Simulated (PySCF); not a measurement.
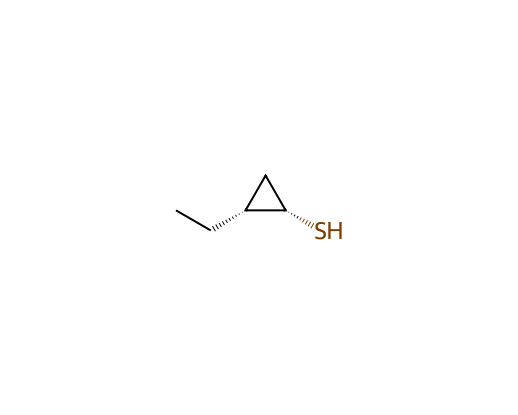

Figure made from data computed with PySCF.

Q: Write the SMILES.

A: CC[C@@H]1C[C@@H]1S

Q: What is the molecular formula?

A: C5H10S.

Q: An optimisation with PBE0-D3(BJ)/def2-SVP gave a structure of which point group?

A: C1.

Timing: the PBE0-D3(BJ)/def2-SVP geometry optimisation behind this (16 atoms in its input) took 44 s of wall time on one thread (processor not recorded).
